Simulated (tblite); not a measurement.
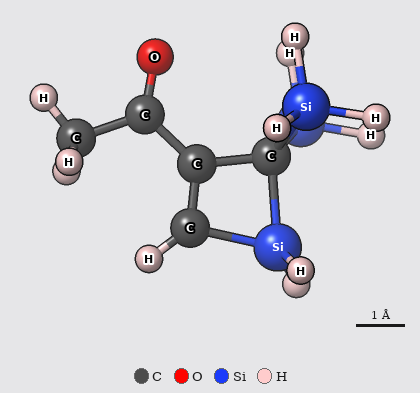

*The input geometry (ball-and-stick view, seen on its broad side).*

Bond lengths as drawn: C–C 1.35 to 1.56 Å, C–H 1.08 to 1.09 Å, C–O 1.23 Å, C–Si 1.87 to 1.98 Å and H–Si 1.48 to 1.49 Å.

**Geometry relaxation, with input and output: C5H12OSi3 (part 1 of 2)**

The run: geometry relaxation of C5H12OSi3. Method and program: GFN2-xTB geometry optimisation, gas phase (tblite 0.8.0).

It belongs to a series of runs on one base structure; here: H on C replaced by COCH3.

### The input
```
{"job": {"kind": "relax", "xc": "GFN2-xTB", "basis": "xTB"}, "charge": 0, "multiplicity": 1}
C      3.039400     0.686700     0.177100
C      1.576900     0.780800     0.580000
O      1.255500     1.496000     1.529000
C      0.598500    -0.047100    -0.202800
C      0.859500    -0.881800    -1.229000
Si    -0.909200    -1.426100    -1.515500
C     -0.948100    -0.198800    -0.044900
Si    -1.473200    -1.001900     1.687600
Si    -1.916900     1.476900    -0.396200
H      3.143100     1.025800    -0.851000
H      3.630100     1.334600     0.821300
H      3.386300    -0.340500     0.287700
H      1.768100    -1.153000    -1.748300
H     -1.105500    -2.858000    -1.187400
H     -1.456100    -0.920200    -2.796300
H     -1.385100    -0.028900     2.806600
H     -2.885600    -1.467500     1.585700
H     -0.623700    -2.187900     1.984200
H     -1.390100     2.132100    -1.617400
H     -3.350500     1.166900    -0.617200
H     -1.822100     2.428900     0.746600
```

The first line tells a small driver script what to run in tblite; the rest is the geometry in Å.

Hardware: 1 CPU thread, shared host.

Run as:
```bash
OMP_NUM_THREADS=1 python <driver script> task.json out
```

### Log
```
step      E/eV     max force
  0    -707.33325    1.490
  1    -707.40174    1.472
  2    -707.47378    0.539
  3    -707.52037    0.578
  4    -707.54978    0.643
  5    -707.57902    0.435
  6    -707.59502    0.317
  7    -707.60851    0.394
  8    -707.62336    0.371
  9    -707.63723    0.309
 10    -707.64789    0.191
 11    -707.65452    0.164
 12    -707.65833    0.156
 13    -707.66156    0.144
 14    -707.66533    0.152
 15    -707.66935    0.174
 16    -707.67245    0.146
 17    -707.67426    0.097
 18    -707.67562    0.104
 19    -707.67732    0.152
 20    -707.67951    0.183
 21    -707.68169    0.152
 22    -707.68330    0.101
 23    -707.68452    0.075
 24    -707.68609    0.101
 25    -707.68875    0.174
 26    -707.69228    0.193
 27    -707.69517    0.133
 28    -707.69667    0.064
 29    -707.69747    0.054
 30    -707.69806    0.059
 31    -707.69865    0.057
 32    -707.69910    0.044
 33    -707.69943    0.043
 34    -707.69973    0.045
 35    -707.70004    0.036
 36    -707.70029    0.028
 37    -707.70042    0.027
 38    -707.70049    0.022
 39    -707.70055    0.019
 40    -707.70061    0.014
 41    -707.70066    0.021
 42    -707.70071    0.023
 43    -707.70075    0.018
 44    -707.70080    0.014
 45    -707.70084    0.013
 46    -707.70087    0.018
 47    -707.70090    0.019
 48    -707.70093    0.015
 49    -707.70097    0.017
 50    -707.70103    0.021
 51    -707.70107    0.017
 52    -707.70110    0.010
 53    -707.70112    0.011
 54    -707.70114    0.011
 55    -707.70116    0.011
 56    -707.70118    0.011
 57    -707.70120    0.011
 58    -707.70121    0.008
```

### Trajectory as extended XYZ (Å, eV, eV/Å), 23 of the 59 frames kept, from step=0 to step=58
```
21
Properties=species:S:1:pos:R:3:forces:R:3 step=0 energy=-707.33325
C     3.0394    0.6867    0.1771   -0.3630  -0.0280  -0.0210
C     1.5769    0.7808    0.5800   -0.7330   0.3360   0.8230
O     1.2555    1.4960    1.5290   -0.0620  -0.8720  -1.1330
C     0.5985   -0.0471   -0.2028   -0.3120   0.0540   0.2040
C     0.8595   -0.8818   -1.2290    0.2940  -0.1530  -0.3410
Si   -0.9092   -1.4261   -1.5155   -0.1360  -0.3220  -0.3010
C    -0.9481   -0.1988   -0.0449    0.1940   0.9100   1.1640
Si   -1.4732   -1.0019    1.6876    0.1490   0.4900  -0.4200
Si   -1.9169    1.4769   -0.3962    0.3290  -0.2880   0.5120
H     3.1431    1.0258   -0.8510    0.0770  -0.1880  -0.0500
H     3.6301    1.3346    0.8213   -0.0650  -0.0210   0.0270
H     3.3863   -0.3405    0.2877   -0.0270   0.0870  -0.1790
H     1.7681   -1.1530   -1.7483    0.1970   0.3160   0.3460
H    -1.1055   -2.8580   -1.1874   -0.1080   0.3500  -0.2100
H    -1.4561   -0.9202   -2.7963    0.0240  -0.2800   0.3040
H    -1.3851   -0.0289    2.8066    0.0340  -0.2850  -0.3700
H    -2.8856   -1.4675    1.5857    0.3750   0.1320  -0.0630
H    -0.6237   -2.1879    1.9842   -0.1510   0.3040  -0.1270
H    -1.3901    2.1321   -1.6174   -0.0390  -0.1690   0.2000
H    -3.3505    1.1669   -0.6172    0.2980  -0.0290   0.0240
H    -1.8221    2.4289    0.7466    0.0270  -0.3460  -0.3920
21
Properties=species:S:1:pos:R:3:forces:R:3 step=3 energy=-707.52037
C     3.0159    0.6853    0.1764   -0.0330  -0.0430  -0.0430
C     1.5498    0.7633    0.5799    0.0210   0.0080  -0.0340
O     1.2249    1.4760    1.5062   -0.3990  -0.1100  -0.0420
C     0.5835   -0.0545   -0.2007    0.1360   0.0590   0.1490
C     0.8582   -0.8798   -1.2336    0.1210  -0.0640  -0.1290
Si   -0.9090   -1.4289   -1.5167   -0.0110   0.3540   0.4010
C    -0.9284   -0.1534    0.0124    0.1590  -0.3110  -0.4610
Si   -1.4617   -0.9718    1.6611    0.0710  -0.0330   0.0280
Si   -1.8954    1.4578   -0.3682    0.0410  -0.0350  -0.1310
H     3.1462    1.0114   -0.8538   -0.0660  -0.0860  -0.0160
H     3.6199    1.3301    0.8205   -0.2410  -0.0690  -0.0370
H     3.3824   -0.3345    0.2743   -0.0710  -0.0250  -0.0770
H     1.7907   -1.1292   -1.7242    0.0220   0.2640   0.2990
H    -1.1163   -2.8386   -1.2022   -0.1470  -0.0110  -0.0750
H    -1.4581   -0.9402   -2.7785   -0.1150  -0.1110   0.0160
H    -1.3818   -0.0461    2.7832    0.0560   0.0760   0.0380
H    -2.8568   -1.4563    1.5789    0.1720   0.1160  -0.1390
H    -0.6354   -2.1624    1.9727   -0.0340   0.2040  -0.1440
H    -1.3931    2.1164   -1.5988    0.0200  -0.1870   0.1820
H    -3.3252    1.1633   -0.6143    0.2350  -0.1040   0.0560
H    -1.8191    2.4091    0.7248    0.0620   0.1090   0.1570
21
Properties=species:S:1:pos:R:3:forces:R:3 step=5 energy=-707.57902
C     3.0007    0.6817    0.1733    0.0080  -0.0340  -0.0150
C     1.5380    0.7523    0.5743   -0.0480   0.2590   0.2420
O     1.1805    1.4616    1.4961   -0.1040  -0.1570  -0.1440
C     0.5870   -0.0616   -0.1988    0.1620   0.0930   0.0780
C     0.8602   -0.8762   -1.2352    0.2640  -0.1090  -0.1470
Si   -0.9098   -1.4085   -1.4923   -0.1560  -0.0690  -0.0470
C    -0.9089   -0.1501    0.0127   -0.1440  -0.2600  -0.3180
Si   -1.4507   -0.9568    1.6488    0.0310   0.0370   0.0890
Si   -1.8806    1.4459   -0.3600    0.0370   0.0860   0.0580
H     3.1429    0.9983   -0.8568   -0.1250   0.0110  -0.0530
H     3.5983    1.3236    0.8181   -0.1310   0.0300   0.0400
H     3.3753   -0.3339    0.2622   -0.0780  -0.1190   0.0080
H     1.8091   -1.0999   -1.6937    0.0830   0.1090   0.0940
H    -1.1323   -2.8278   -1.2152   -0.1080   0.0590  -0.0140
H    -1.4672   -0.9586   -2.7671   -0.0960  -0.0460   0.0550
H    -1.3760   -0.0492    2.7739    0.0670   0.2150   0.1690
H    -2.8308   -1.4425    1.5652   -0.0680   0.0570  -0.1660
H    -0.6425   -2.1363    1.9568    0.1780  -0.0750  -0.0730
H    -1.3923    2.0957   -1.5779    0.1490  -0.0380  -0.0920
H    -3.2966    1.1535   -0.6088    0.0100  -0.1690   0.0390
H    -1.8130    2.4057    0.7239    0.0700   0.1190   0.1990
21
Properties=species:S:1:pos:R:3:forces:R:3 step=8 energy=-707.62336
C     2.9897    0.6768    0.1717   -0.0930   0.0350   0.0690
C     1.5275    0.7571    0.5788   -0.0950  -0.1980  -0.1750
O     1.1370    1.4503    1.4923    0.0370   0.1470   0.1540
C     0.5975   -0.0668   -0.2024   -0.2320  -0.0620  -0.1110
C     0.8756   -0.8793   -1.2407   -0.0450  -0.0390   0.0030
Si   -0.9162   -1.4061   -1.4884    0.2420  -0.1490  -0.2380
C    -0.9083   -0.1682   -0.0109    0.0310   0.1760   0.2420
Si   -1.4394   -0.9409    1.6512    0.0260   0.0170   0.0690
Si   -1.8657    1.4485   -0.3458    0.0290   0.0670   0.0440
H     3.1247    0.9912   -0.8629   -0.1160   0.0210   0.0630
H     3.5720    1.3233    0.8214    0.0450   0.0300   0.0250
H     3.3596   -0.3449    0.2561   -0.1120   0.0380   0.0500
H     1.8405   -1.0717   -1.6693    0.1320  -0.0420  -0.0870
H    -1.1565   -2.8167   -1.2241   -0.0940  -0.0960   0.0450
H    -1.4862   -0.9747   -2.7554   -0.1190   0.0360  -0.0770
H    -1.3639   -0.0275    2.7844    0.0530   0.0680  -0.0170
H    -2.8214   -1.4258    1.5367   -0.0110   0.0750  -0.0860
H    -0.6255   -2.1276    1.9378    0.1160  -0.0020  -0.0360
H    -1.3732    2.0783   -1.5754    0.1180  -0.0050  -0.0350
H    -3.2766    1.1269   -0.6000    0.0240  -0.0940   0.0590
H    -1.8002    2.4147    0.7445    0.0640  -0.0240   0.0410
21
Properties=species:S:1:pos:R:3:forces:R:3 step=11 energy=-707.65452
C     2.9676    0.6765    0.1783   -0.0810   0.0270   0.0390
C     1.5033    0.7505    0.5772   -0.0100   0.0020   0.0110
O     1.1082    1.4456    1.4918    0.0480  -0.0270  -0.0460
C     0.5852   -0.0749   -0.2144    0.0280   0.0230   0.0310
C     0.8906   -0.8875   -1.2481    0.0040   0.0290   0.0110
Si   -0.8972   -1.4203   -1.5106    0.0300   0.0210   0.0190
C    -0.9065   -0.1696   -0.0110    0.0120  -0.0600  -0.0790
Si   -1.4262   -0.9268    1.6616    0.0250  -0.0570  -0.0260
Si   -1.8494    1.4583   -0.3306    0.0100  -0.0360  -0.0850
H     3.0936    0.9884   -0.8592   -0.0710   0.0350   0.0970
H     3.5527    1.3256    0.8265   -0.0070  -0.0370  -0.0240
H     3.3313   -0.3489    0.2581   -0.0760   0.0900   0.0730
H     1.8772   -1.0521   -1.6569   -0.1430  -0.0680  -0.0440
H    -1.1893   -2.8191   -1.2262   -0.0210  -0.0720   0.0270
H    -1.5175   -0.9840   -2.7549   -0.0310   0.0310  -0.0570
H    -1.3464   -0.0002    2.7913    0.0330  -0.0500  -0.0940
H    -2.8131   -1.4007    1.5015    0.0820   0.0810   0.0220
H    -0.5963   -2.1186    1.9170    0.0050   0.1030   0.0090
H    -1.3416    2.0623   -1.5757    0.0350  -0.0020   0.0960
H    -3.2546    1.0925   -0.5839    0.0810   0.0200   0.0690
H    -1.7805    2.4199    0.7677    0.0440  -0.0550  -0.0460
21
Properties=species:S:1:pos:R:3:forces:R:3 step=13 energy=-707.66156
C     2.9580    0.6787    0.1827    0.0200   0.0100   0.0030
C     1.4977    0.7479    0.5762    0.0170   0.1000   0.0930
O     1.1073    1.4449    1.4907   -0.0570  -0.0040   0.0140
C     0.5824   -0.0755   -0.2157    0.0580   0.0020   0.0220
C     0.8923   -0.8873   -1.2485   -0.0390   0.0070  -0.0090
Si   -0.8904   -1.4237   -1.5162   -0.1370  -0.0360  -0.0040
C    -0.9055   -0.1715   -0.0130   -0.0300  -0.0900  -0.1080
Si   -1.4220   -0.9275    1.6614    0.0380   0.0390  -0.0970
Si   -1.8454    1.4578   -0.3326    0.0540  -0.0690   0.0210
H     3.0827    0.9909   -0.8518   -0.0450   0.0470  -0.0090
H     3.5500    1.3241    0.8263   -0.0300   0.0100   0.0260
H     3.3206   -0.3434    0.2642   -0.0290  -0.0230   0.0550
H     1.8749   -1.0546   -1.6595   -0.0630  -0.0610  -0.0540
H    -1.1965   -2.8248   -1.2242    0.0190   0.0430  -0.0070
H    -1.5254   -0.9830   -2.7591    0.0340  -0.0100   0.0370
H    -1.3408    0.0013    2.7857    0.0360  -0.0200  -0.0490
H    -2.8068   -1.3906    1.4968    0.0090   0.0370   0.0260
H    -0.5897   -2.1108    1.9144    0.0490   0.0160   0.0290
H    -1.3327    2.0601   -1.5702    0.0510   0.0330   0.0160
H    -3.2460    1.0876   -0.5761    0.0020   0.0150   0.0390
H    -1.7737    2.4163    0.7682    0.0430  -0.0470  -0.0450
21
Properties=species:S:1:pos:R:3:forces:R:3 step=16 energy=-707.67245
C     2.9442    0.6841    0.1912    0.0280   0.0130   0.0160
C     1.4880    0.7532    0.5835   -0.0550  -0.0210  -0.0050
O     1.0924    1.4468    1.4961   -0.1240   0.0350   0.0680
C     0.5833   -0.0780   -0.2171   -0.0280  -0.0410  -0.0540
C     0.8891   -0.8881   -1.2523   -0.0430  -0.0550  -0.0500
Si   -0.8950   -1.4330   -1.5258   -0.0220   0.0010   0.0040
C    -0.9056   -0.1860   -0.0306    0.0320   0.0610   0.0630
Si   -1.4087   -0.9229    1.6485    0.0080   0.0140  -0.0160
Si   -1.8303    1.4479   -0.3331    0.0110  -0.0030   0.0150
H     3.0567    1.0014   -0.8418    0.0220  -0.0020  -0.0480
H     3.5405    1.3250    0.8317    0.0030   0.0710   0.0690
H     3.2975   -0.3393    0.2815    0.0190  -0.0520  -0.0200
H     1.8647   -1.0666   -1.6715    0.0160  -0.0370  -0.0500
H    -1.2077   -2.8294   -1.2224    0.0250   0.0290  -0.0220
H    -1.5357   -0.9835   -2.7616    0.0350  -0.0220   0.0190
H    -1.3244    0.0039    2.7700    0.0450   0.0350  -0.0080
H    -2.7957   -1.3677    1.4909   -0.0540  -0.0270   0.0290
H    -0.5691   -2.0955    1.9129    0.0500  -0.0380   0.0220
H    -1.3081    2.0605   -1.5591    0.0360   0.0330  -0.0330
H    -3.2311    1.0797   -0.5567   -0.0560   0.0220  -0.0090
H    -1.7538    2.4044    0.7651    0.0530  -0.0160   0.0100
21
Properties=species:S:1:pos:R:3:forces:R:3 step=18 energy=-707.67562
C     2.9418    0.6865    0.1947   -0.0320   0.0190   0.0340
C     1.4818    0.7550    0.5870   -0.0220  -0.0350  -0.0270
O     1.0802    1.4476    1.4996   -0.0670  -0.0570  -0.0550
C     0.5830   -0.0808   -0.2203    0.0110  -0.0060  -0.0260
C     0.8864   -0.8917   -1.2566    0.0180  -0.0210  -0.0170
Si   -0.8986   -1.4354   -1.5277    0.0290   0.0400   0.0380
C    -0.9041   -0.1876   -0.0333    0.0160   0.0310   0.0320
Si   -1.4044   -0.9211    1.6442   -0.0150  -0.0520   0.0640
Si   -1.8255    1.4452   -0.3326   -0.0350   0.0510  -0.0440
H     3.0504    1.0042   -0.8415    0.0280  -0.0280   0.0470
H     3.5372    1.3294    0.8374   -0.0220   0.0170   0.0130
H     3.2918   -0.3409    0.2852    0.0040   0.0480  -0.0270
H     1.8623   -1.0722   -1.6778   -0.0190  -0.0270  -0.0310
H    -1.2095   -2.8289   -1.2233    0.0110  -0.0230  -0.0110
H    -1.5365   -0.9851   -2.7611    0.0070  -0.0060  -0.0280
H    -1.3165    0.0071    2.7651    0.0410   0.0290  -0.0150
H    -2.7957   -1.3627    1.4910   -0.0050  -0.0220   0.0340
H    -0.5600   -2.0932    1.9137    0.0070   0.0020   0.0040
H    -1.2986    2.0625   -1.5577    0.0070   0.0050   0.0020
H    -3.2300    1.0788   -0.5517   -0.0110   0.0370  -0.0120
H    -1.7445    2.4002    0.7652    0.0490  -0.0030   0.0260
21
Properties=species:S:1:pos:R:3:forces:R:3 step=21 energy=-707.68169
C     2.9324    0.6945    0.2070   -0.0290   0.0020   0.0030
C     1.4680    0.7523    0.5878    0.0350   0.0080  -0.0250
O     1.0453    1.4388    1.4966    0.0180  -0.0990  -0.1140
C     0.5843   -0.0873   -0.2306    0.0100   0.0150   0.0300
C     0.8831   -0.9011   -1.2667    0.0360   0.0340   0.0330
Si   -0.9034   -1.4343   -1.5254   -0.0290  -0.0150  -0.0110
C    -0.9005   -0.1855   -0.0324   -0.0680  -0.0740  -0.0620
Si   -1.3986   -0.9252    1.6455    0.0070   0.0080   0.0260
Si   -1.8216    1.4478   -0.3378    0.0090   0.0230   0.0150
H     3.0447    1.0054   -0.8318    0.0120   0.0170   0.0770
H     3.5267    1.3406    0.8506   -0.0650  -0.0390  -0.0210
H     3.2829   -0.3345    0.2884    0.0080   0.0790   0.0340
H     1.8537   -1.0892   -1.6970   -0.0110  -0.0020  -0.0010
H    -1.2090   -2.8306   -1.2274    0.0000  -0.0170  -0.0020
H    -1.5348   -0.9893   -2.7643   -0.0050   0.0010  -0.0220
H    -1.2943    0.0173    2.7524    0.0200   0.0150   0.0100
H    -2.7962   -1.3584    1.4998    0.0570  -0.0230   0.0420
H    -0.5422   -2.0896    1.9171   -0.0320   0.0060  -0.0070
H    -1.2804    2.0685   -1.5557   -0.0280  -0.0100   0.0000
H    -3.2310    1.0862   -0.5454    0.0350   0.0550  -0.0260
H    -1.7181    2.3906    0.7685    0.0190   0.0170   0.0200
21
Properties=species:S:1:pos:R:3:forces:R:3 step=24 energy=-707.68609
C     2.9218    0.7006    0.2163    0.0250  -0.0090  -0.0230
C     1.4596    0.7475    0.5820   -0.0520  -0.0350  -0.0240
O     1.0195    1.4251    1.4867    0.0010   0.0660   0.0760
C     0.5831   -0.0926   -0.2366   -0.0650  -0.0480  -0.0410
C     0.8824   -0.9055   -1.2717   -0.0600  -0.0450  -0.0430
Si   -0.9084   -1.4367   -1.5274    0.0120  -0.0500  -0.0630
C    -0.9048   -0.1921   -0.0386    0.0010   0.0020  -0.0010
Si   -1.3918   -0.9250    1.6479    0.0320   0.0550  -0.0290
Si   -1.8150    1.4511   -0.3382    0.0470  -0.0240   0.0450
H     3.0408    1.0104   -0.8177    0.0220   0.0630  -0.0670
H     3.5104    1.3456    0.8603   -0.0230   0.0400   0.0650
H     3.2772   -0.3226    0.2968    0.0470  -0.0590   0.0500
H     1.8472   -1.1010   -1.7104    0.0160   0.0270   0.0280
H    -1.2101   -2.8346   -1.2307   -0.0040  -0.0120  -0.0040
H    -1.5355   -0.9927   -2.7696   -0.0050  -0.0030  -0.0090
H    -1.2745    0.0274    2.7442    0.0100   0.0130   0.0230
H    -2.7883   -1.3573    1.5112    0.0240  -0.0350   0.0470
H    -0.5322   -2.0856    1.9181   -0.0210  -0.0170  -0.0010
H    -1.2694    2.0711   -1.5537   -0.0280  -0.0050  -0.0110
H    -3.2259    1.0984   -0.5433    0.0160   0.0590  -0.0290
H    -1.6952    2.3855    0.7737    0.0060   0.0180   0.0100
21
Properties=species:S:1:pos:R:3:forces:R:3 step=26 energy=-707.69228
C     2.9094    0.7079    0.2262    0.0210  -0.0040  -0.0080
C     1.4431    0.7383    0.5714   -0.0790  -0.0500   0.0220
O     0.9855    1.4073    1.4739    0.0120   0.1350   0.1380
C     0.5742   -0.1052   -0.2484   -0.0310  -0.0540  -0.0850
C     0.8763   -0.9162   -1.2829   -0.0820  -0.0950  -0.0970
Si   -0.9158   -1.4471   -1.5383    0.0430  -0.0270  -0.0440
C    -0.9146   -0.2053   -0.0508    0.0920   0.0770   0.0470
Si   -1.3784   -0.9177    1.6501    0.0170   0.0030  -0.0110
Si   -1.8001    1.4547   -0.3323    0.0100  -0.0120  -0.0160
H     3.0403    1.0261   -0.8029    0.0310   0.0330  -0.0970
H     3.4809    1.3559    0.8812   -0.0190   0.0770   0.0850
H     3.2770   -0.3095    0.3160    0.0400  -0.0890   0.0040
H     1.8399   -1.1135   -1.7248    0.0130   0.0460   0.0530
H    -1.2116   -2.8425   -1.2362   -0.0230  -0.0540  -0.0040
H    -1.5369   -0.9980   -2.7793   -0.0290  -0.0010  -0.0380
H    -1.2449    0.0442    2.7373    0.0010  -0.0080   0.0020
H    -2.7718   -1.3629    1.5362   -0.0080  -0.0170   0.0470
H    -0.5235   -2.0828    1.9190   -0.0030   0.0000   0.0000
H    -1.2604    2.0736   -1.5531   -0.0120  -0.0110   0.0190
H    -3.2156    1.1270   -0.5467    0.0050   0.0520  -0.0040
H    -1.6622    2.3825    0.7839   -0.0010  -0.0010  -0.0110
21
Properties=species:S:1:pos:R:3:forces:R:3 step=29 energy=-707.69747
C     2.9021    0.7133    0.2334   -0.0060   0.0010   0.0140
C     1.4279    0.7300    0.5668    0.0360   0.0120   0.0170
O     0.9646    1.3996    1.4687    0.0400  -0.0070  -0.0230
C     0.5674   -0.1171   -0.2621    0.0400   0.0190   0.0100
C     0.8668   -0.9299   -1.2973    0.0210   0.0150   0.0080
Si   -0.9221   -1.4575   -1.5495   -0.0400  -0.0040   0.0070
C    -0.9174   -0.2111   -0.0579    0.0100  -0.0040  -0.0130
Si   -1.3681   -0.9131    1.6515   -0.0050  -0.0250   0.0000
Si   -1.7894    1.4574   -0.3296   -0.0110   0.0070  -0.0220
H     3.0448    1.0401   -0.7957    0.0040  -0.0310   0.0360
H     3.4547    1.3686    0.9026   -0.0530   0.0090   0.0030
H     3.2817   -0.3028    0.3306   -0.0060   0.0250  -0.0330
H     1.8338   -1.1206   -1.7326    0.0240   0.0180   0.0190
H    -1.2129   -2.8536   -1.2410   -0.0300  -0.0310  -0.0160
H    -1.5391   -1.0018   -2.7908   -0.0330  -0.0150  -0.0240
H    -1.2228    0.0552    2.7321   -0.0040  -0.0180  -0.0080
H    -2.7596   -1.3708    1.5629   -0.0110   0.0090   0.0290
H    -0.5186   -2.0819    1.9209    0.0230   0.0040  -0.0020
H    -1.2563    2.0757   -1.5519    0.0230   0.0000   0.0010
H    -3.2087    1.1570   -0.5511   -0.0140   0.0250   0.0160
H    -1.6378    2.3801    0.7895   -0.0060  -0.0080  -0.0200
```

The GFN2-xTB geometry optimisation behind this (21 atoms in its input) took 1.1 s of wall time on one thread of Arm Neoverse N1, with a peak memory of 0.18 GiB. The machine was shared with other jobs, which can slow a run.
